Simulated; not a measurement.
**ClH3NOSi (SMILES N[Si](O)Cl) (doublet): density, localisation and related maps**

Input

```
crystal:
  periodic: [false, false, false]
  atoms:
    - {symbol: N, position_ang: [-0.447466, 1.069777, 0.302650]}
    - {symbol: Si, position_ang: [0.431300, -0.174723, -0.456054]}
    - {symbol: O, position_ang: [0.600644, -1.333256, 0.697375]}
    - {symbol: Cl, position_ang: [-0.699560, -0.791500, -2.082633]}
    - {symbol: H, position_ang: [-0.895866, 1.786742, -0.243488]}
    - {symbol: H, position_ang: [-0.176115, 1.392687, 1.217838]}
    - {symbol: H, position_ang: [1.248363, -2.017726, 0.518612]}
basis:
  gaussian: {orbitals: def2-TZVPP}
magnetization: {spin_polarized: true, initial_magnetization: 1}
hamiltonian: {xc: pbe0, dispersion: d4}
output: {orbitals: {seedname: orbitals}}
```

Command:

```sh
dft run in.yaml --threads 4 --pin off --events-out ev --progress --plain --max-ram 10444MiB
```

Geometry: PBE0-D4/def2-TZVP.

Method: UKS PBE0-D4/def2-TZVPP.

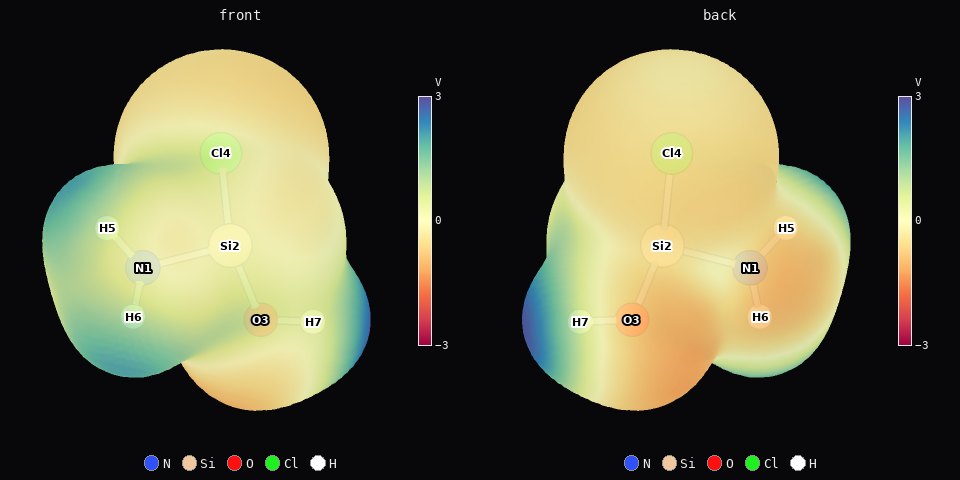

Figure 1. The molecular electrostatic potential painted on the density surface at 0.002 e/bohr³, seen from the front and from behind; the colour scale runs from red (negative) to blue (positive).

Which sites attract a positive test charge, and which a negative one?

Answer. A positive charge is drawn to the negative regions and a negative charge to the positive ones. The most negative region (about −1.2 V) lies over O3, the most positive (about +2.8 V) over H7. O3 is a likely acceptor of a hydrogen bond.

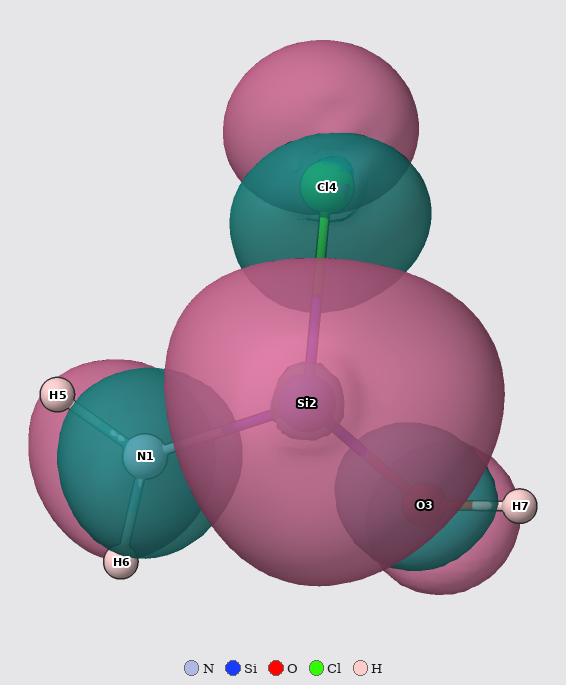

Figure 2. The HOMO (α) at ±0.08 Å⁻³ᐟ² (teal and pink are the two phases), seen across its widest extent.

Describe this orbital and give its energy.

Answer. By Hirshfeld shares it lies mainly on Si2 (about 60 %), N1 (about 15 %), Cl4 (about 15 %) and O3 (about 10 %). Its energy is −5.77 eV.

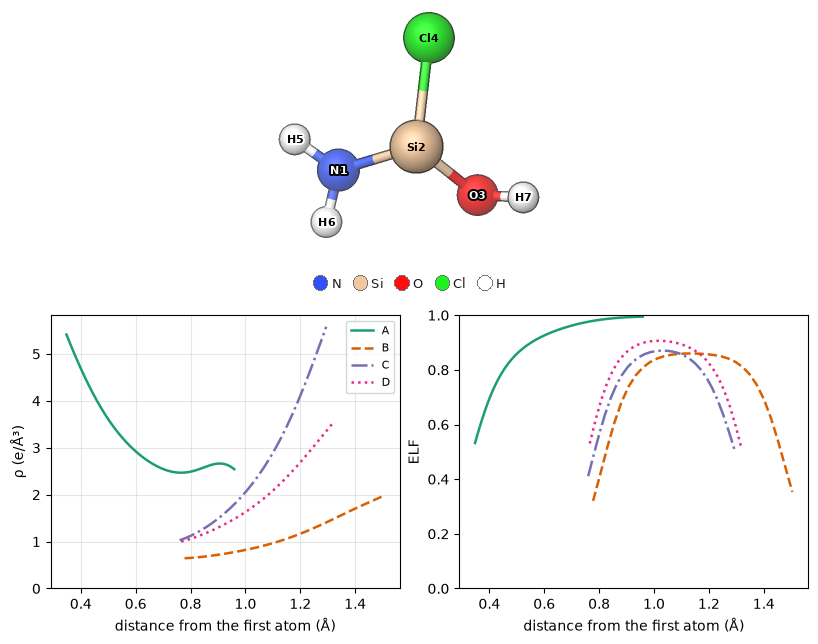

Figure 3. Electron density and ELF along straight lines between neighbouring atoms. The curves leave out the atomic cores. The structure is drawn too.

Which curve belongs to which contact (O–H, Si–Cl, Si–N and Si–O)? The first atom named is at distance zero.

Answer. Curve A: O–H (0.96 Å): ρ is about 3.8 e/Å³ halfway; the ELF climbs to about 1 towards the hydrogen, as it does in any bond to H; an ordinary covalent bond to hydrogen. Curve B: Si–Cl (2.07 Å): ρ at the midpoint is about 0.87 e/Å³; the ELF peaks at about 0.85 between the atoms, as expected for a polar covalent bond. Curve C: Si–O (1.64 Å): ρ at the midpoint is about 1.2 e/Å³; the ELF peaks at about 0.85 between the atoms, as expected for a shared but strongly polarised pair. Curve D: Si–N (1.70 Å): ρ at the midpoint is about 1.2 e/Å³; the ELF peaks at about 0.90 between the atoms; a polar covalent bond.

Cost: a run of the PBE0-D4/def2-TZVPP single point behind this (7 atoms in its input) needed 4.5 s (wall time) on 4 threads of Arm Neoverse V2. The host was shared with other jobs. The program was a development build.
